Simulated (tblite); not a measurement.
# Geometry relaxation of C₅H₉OSi (part 2 of 2)

C₅H₉OSi, multiplicity 2; GFN2-xTB geometry optimisation, gas phase (tblite 0.8.0). It belongs to a series of runs on one base structure; here: H removed from sp3 C.

Geometry of the input (Å):
```
O  -2.1690  -1.2910  0.1489
C  -1.5912  -0.0283  -0.0468
C  -0.3413  0.0290  0.8132
C  0.5680  -1.0274  0.3821
C  1.4187  -0.7773  -0.5212
C  1.4489  0.5649  -1.1359
Si 0.6288  1.5480  0.2219
H  -2.2159  -1.7956  -0.6880
H  -2.3065  0.7305  0.2584
H  -1.3416  0.1054  -1.1173
H  -0.5584  0.0761  1.8835
H  0.5012  -2.0489  0.8833
H  2.1481  -1.5536  -0.8829
H  2.5123  0.9319  -1.2712
H  -0.2356  2.6207  -0.2591
H  1.5259  1.9244  1.3197
```

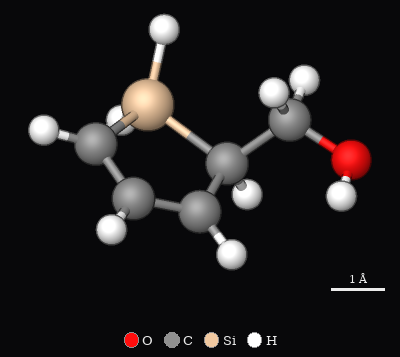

Fig. 1: The geometry at step 88 of the log (ball-and-stick view, seen at a tilt).

## Trajectory as extended XYZ, continued
```
16
Properties=species:S:1:pos:R:3:forces:R:3 step=62 energy=-571.28666
O    -2.4753   -1.1528    0.2420   -0.0010   0.0490   0.0130
C    -1.6951   -0.0203   -0.0542   -0.0060   0.0030  -0.0050
C    -0.3487    0.0084    0.6898   -0.0240   0.0600   0.0030
C     0.5150   -1.1038    0.2096    0.0160   0.0120  -0.0340
C     1.5875   -0.7671   -0.5753    0.0180   0.0200  -0.0140
C     1.8476    0.5863   -0.7455   -0.0020   0.0300  -0.0060
Si    0.6605    1.5896    0.2768    0.0330   0.0610  -0.0220
H    -1.9706   -1.9410    0.0134   -0.0090   0.0060  -0.0120
H    -2.3045    0.8369    0.2431    0.0180  -0.0260   0.0020
H    -1.5055    0.0456   -1.1363   -0.0190  -0.0010   0.0230
H    -0.5691   -0.1129    1.7532   -0.0290  -0.0480   0.0110
H     0.2702   -2.1286    0.4391    0.0140  -0.0750   0.0340
H     2.2051   -1.5271   -1.0299    0.0440  -0.0580  -0.0330
H     2.6450    0.9282   -1.3845   -0.0050  -0.0330   0.0390
H    -0.1039    2.6029   -0.4531   -0.0310  -0.0090   0.0060
H     1.2342    2.1646    1.5006   -0.0160   0.0090  -0.0060
16
Properties=species:S:1:pos:R:3:forces:R:3 step=71 energy=-571.29103
O    -2.5072   -1.1225    0.3153    0.0020   0.0010  -0.0140
C    -1.7097   -0.0217   -0.0464   -0.0020  -0.0080  -0.0010
C    -0.3425   -0.0019    0.6590   -0.0250   0.0220   0.0080
C     0.5220   -1.1093    0.1640   -0.0010   0.0220  -0.0460
C     1.6163   -0.7613   -0.5864   -0.0040   0.0220   0.0010
C     1.8820    0.5952   -0.7257    0.0090   0.0120   0.0180
Si    0.6599    1.5909    0.2636   -0.0090  -0.0060  -0.0030
H    -2.0403   -1.9313    0.0777   -0.0080   0.0120   0.0010
H    -2.2897    0.8584    0.2424    0.0250  -0.0160   0.0060
H    -1.5587    0.0041   -1.1354    0.0090   0.0090   0.0090
H    -0.5505   -0.1438    1.7233    0.0130   0.0020   0.0220
H     0.2754   -2.1388    0.3762   -0.0020  -0.0280   0.0030
H     2.2466   -1.5148   -1.0386    0.0110  -0.0170   0.0010
H     2.7127    0.9423   -1.3170   -0.0130  -0.0170   0.0090
H    -0.1076    2.5881   -0.4893    0.0020  -0.0260   0.0190
H     1.1838    2.1752    1.5061   -0.0060   0.0160  -0.0320
16
Properties=species:S:1:pos:R:3:forces:R:3 step=80 energy=-571.29244
O    -2.5278   -1.1062    0.3367    0.0030  -0.0040   0.0220
C    -1.7151   -0.0222   -0.0398   -0.0050   0.0000   0.0050
C    -0.3399   -0.0109    0.6480   -0.0070   0.0080  -0.0010
C     0.5188   -1.1141    0.1324    0.0110   0.0060   0.0020
C     1.6281   -0.7590   -0.5914    0.0130   0.0020   0.0030
C     1.9026    0.5978   -0.7061   -0.0030   0.0050   0.0020
Si    0.6562    1.5873    0.2574   -0.0130   0.0010   0.0040
H    -2.0669   -1.9249    0.1254    0.0090  -0.0160  -0.0160
H    -2.2796    0.8670    0.2491    0.0090   0.0100  -0.0070
H    -1.5739   -0.0082   -1.1304    0.0020   0.0210   0.0050
H    -0.5276   -0.1608    1.7156   -0.0070   0.0020   0.0000
H     0.2657   -2.1473    0.3208   -0.0140  -0.0100  -0.0050
H     2.2654   -1.5090   -1.0400    0.0030  -0.0120  -0.0080
H     2.7479    0.9469   -1.2742    0.0000  -0.0020   0.0030
H    -0.1172    2.5694   -0.5073   -0.0080  -0.0140  -0.0140
H     1.1558    2.2030    1.4924    0.0080   0.0030   0.0040
16
Properties=species:S:1:pos:R:3:forces:R:3 step=88 energy=-571.29313
O    -2.5254   -1.1055    0.3380    0.0130  -0.0070  -0.0050
C    -1.7119   -0.0202   -0.0337   -0.0120   0.0010   0.0000
C    -0.3363   -0.0129    0.6534   -0.0150   0.0050  -0.0070
C     0.5205   -1.1160    0.1345    0.0010   0.0010   0.0020
C     1.6313   -0.7604   -0.5869    0.0010   0.0030  -0.0090
C     1.9045    0.5967   -0.7014    0.0020   0.0040  -0.0030
Si    0.6537    1.5863    0.2564    0.0030   0.0070   0.0000
H    -2.0761   -1.9245    0.1019    0.0040   0.0120  -0.0050
H    -2.2738    0.8694    0.2593   -0.0010  -0.0020   0.0100
H    -1.5710    0.0038   -1.1243   -0.0030  -0.0050   0.0130
H    -0.5244   -0.1637    1.7207    0.0020   0.0000   0.0000
H     0.2605   -2.1493    0.3138   -0.0030  -0.0010   0.0020
H     2.2675   -1.5103   -1.0374    0.0050  -0.0070  -0.0020
H     2.7493    0.9468   -1.2699    0.0000  -0.0050   0.0070
H    -0.1348    2.5505   -0.5168    0.0080  -0.0050  -0.0060
H     1.1587    2.2182    1.4811   -0.0060   0.0000   0.0020
16
Properties=species:S:1:pos:R:3:forces:R:3 step=97 energy=-571.29366
O    -2.5263   -1.1075    0.3563    0.0300   0.0040  -0.0110
C    -1.7194   -0.0195   -0.0230   -0.0110   0.0030  -0.0100
C    -0.3356   -0.0128    0.6468   -0.0230   0.0080  -0.0100
C     0.5144   -1.1149    0.1147    0.0100  -0.0020   0.0090
C     1.6366   -0.7598   -0.5888    0.0000   0.0080  -0.0090
C     1.9194    0.5966   -0.6871    0.0020   0.0030   0.0050
Si    0.6545    1.5864    0.2523    0.0010   0.0110  -0.0120
H    -2.0705   -1.9213    0.1160   -0.0150  -0.0150   0.0030
H    -2.2796    0.8693    0.2761    0.0070  -0.0050   0.0080
H    -1.5899    0.0030   -1.1152   -0.0110   0.0100   0.0140
H    -0.5111   -0.1694    1.7156    0.0070   0.0040   0.0040
H     0.2404   -2.1476    0.2740    0.0040  -0.0170   0.0010
H     2.2739   -1.5081   -1.0403    0.0000  -0.0150   0.0010
H     2.7764    0.9453   -1.2380   -0.0020  -0.0010   0.0070
H    -0.1283    2.5338   -0.5476    0.0070   0.0050   0.0030
H     1.1375    2.2356    1.4765   -0.0050  -0.0030  -0.0030
16
Properties=species:S:1:pos:R:3:forces:R:3 step=106 energy=-571.29462
O    -2.5238   -1.1176    0.3849   -0.0060   0.0120  -0.0010
C    -1.7339   -0.0186    0.0004   -0.0040  -0.0110   0.0000
C    -0.3334   -0.0119    0.6319   -0.0080  -0.0100  -0.0100
C     0.5079   -1.1137    0.0843    0.0090  -0.0060  -0.0060
C     1.6494   -0.7612   -0.5883   -0.0020   0.0090  -0.0020
C     1.9484    0.5933   -0.6597    0.0000   0.0100  -0.0100
Si    0.6540    1.5881    0.2330   -0.0030   0.0050   0.0000
H    -2.0799   -1.9282    0.1129    0.0060   0.0110  -0.0030
H    -2.2894    0.8625    0.3310    0.0060  -0.0200  -0.0080
H    -1.6360    0.0220   -1.0946   -0.0100   0.0100   0.0180
H    -0.4798   -0.1712    1.7054    0.0020   0.0080  -0.0030
H     0.2174   -2.1464    0.2115   -0.0110  -0.0140   0.0080
H     2.2866   -1.5111   -1.0378    0.0060  -0.0020   0.0110
H     2.8263    0.9399   -1.1776    0.0030   0.0030   0.0020
H    -0.1122    2.5157   -0.6063    0.0030  -0.0030   0.0020
H     1.0908    2.2673    1.4575    0.0080   0.0000   0.0020
16
Properties=species:S:1:pos:R:3:forces:R:3 step=115 energy=-571.29492
O    -2.5201   -1.1255    0.3745    0.0020   0.0020   0.0000
C    -1.7364   -0.0174    0.0049   -0.0020   0.0000   0.0000
C    -0.3340   -0.0110    0.6321   -0.0040  -0.0010  -0.0020
C     0.5076   -1.1148    0.0886    0.0010  -0.0010  -0.0010
C     1.6487   -0.7631   -0.5853    0.0040  -0.0010   0.0020
C     1.9455    0.5916   -0.6648   -0.0020  -0.0010   0.0000
Si    0.6529    1.5885    0.2284    0.0020   0.0020   0.0010
H    -2.0741   -1.9283    0.0835    0.0010   0.0010   0.0010
H    -2.2953    0.8553    0.3500    0.0010  -0.0010   0.0000
H    -1.6431    0.0414   -1.0893   -0.0020   0.0010   0.0060
H    -0.4763   -0.1661    1.7068   -0.0070   0.0000  -0.0020
H     0.2193   -2.1474    0.2265    0.0010   0.0060  -0.0040
H     2.2892   -1.5145   -1.0273    0.0040  -0.0020   0.0020
H     2.8250    0.9365   -1.1812   -0.0030   0.0010  -0.0010
H    -0.1137    2.5163   -0.6101    0.0010  -0.0030   0.0040
H     1.0970    2.2674    1.4512    0.0000  -0.0030  -0.0060
```

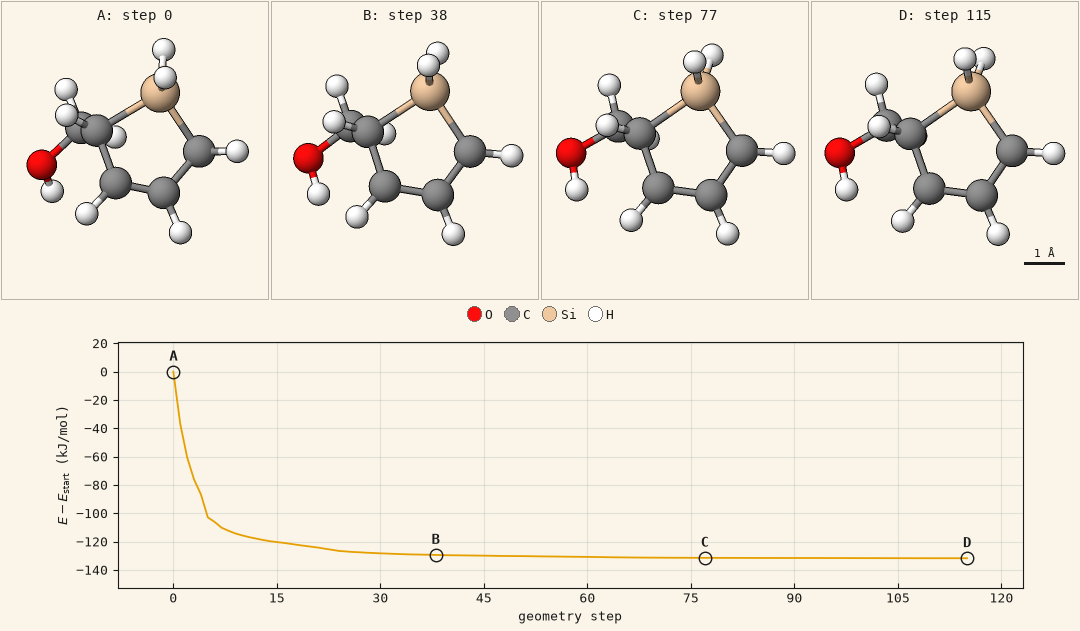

Fig. 2: Frames of the relaxation (ball-and-stick view, seen at a tilt) above the curves, on which the letters mark them (steps are counted from 0).

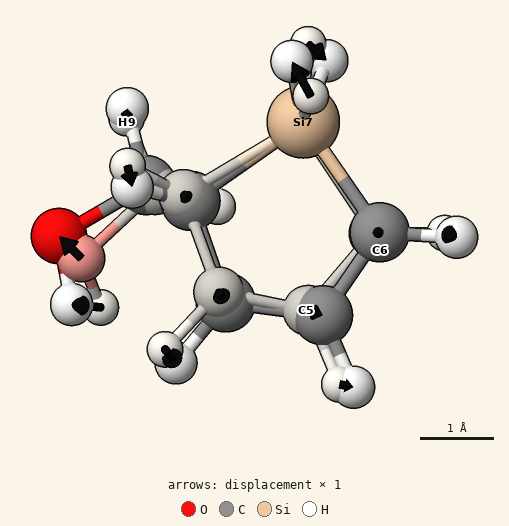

Fig. 3: Start (faint) and end (solid) with the displacements as black arrows, at true length (ball-and-stick view, seen at a tilt). The two geometries are laid on each other by the best rigid fit. H8 moves most after the best rigid fit: 0.78 Å. Largest moves by element: H 0.78 Å, C 0.70 Å, O 0.44 Å, Si 0.05 Å. Among the contacts that change: C4–C5 1.266 → 1.371 Å, C5–C6 1.477 → 1.389 Å, C4–H12 1.140 → 1.081 Å, C6–H14 1.133 → 1.077 Å. Among the angles that change: Si7–C6–H14 109.2° → 128.8°, C5–C6–Si7 99.6° → 110.3°, C5–C6–H14 111.3° → 121.0°. After 115 geometry steps the energy has fallen by 131.7 kJ/mol. Largest force component: 5.3 eV/Å at the start, 0.007 eV/Å at the end. (Atoms are counted from 1 in the order of the input.)

The GFN2-xTB geometry optimisation behind this (16 atoms in its input) took 0.75 s of wall time on one thread of Arm Neoverse V1, with a peak memory of 0.18 GiB. The host was shared with other jobs, which can slow a run.
